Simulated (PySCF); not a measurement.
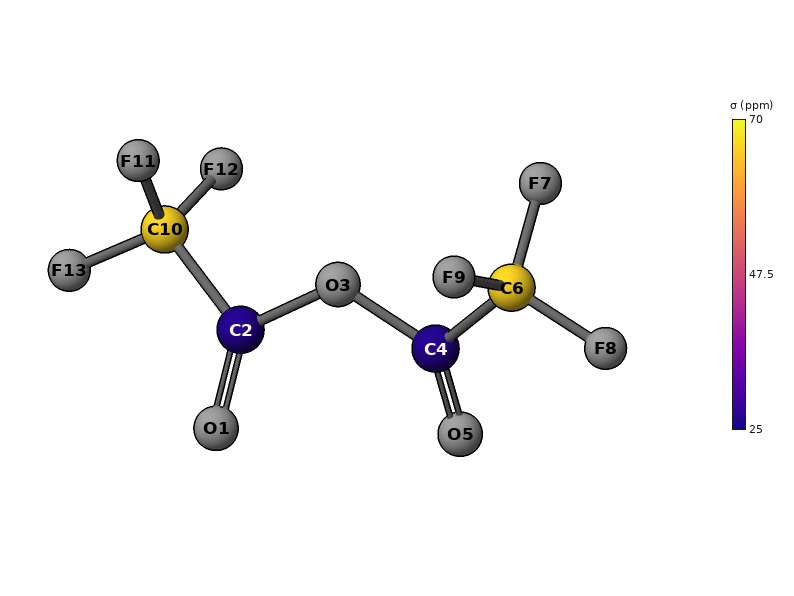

Atoms are coloured by their isotropic NMR shieldings (C only, the others grey). The geometry was computed by an optimisation with PBE0-D3(BJ)/def2-SVP. No frequency run is at hand to confirm it as a minimum. Properties computed with GIAO PBE0/pcSseg-1 NMR shielding, non-relativistic, IEF-PCM acetonitrile (PySCF 2.14.0).

Give the isotropic NMR shieldings of the C atoms atom by atom.

```tsv
atom	σ (ppm)
C2	26.8
C4	26.8
C6	66.0
C10	66.0
```

The PBE0/pcSseg-1 NMR shielding run behind this (13 atoms in its input) needed 44 s (wall time) on one thread of Intel Xeon Platinum 8375C, with a peak memory of 1.2 GiB. The host was shared with other jobs, which can slow a run.
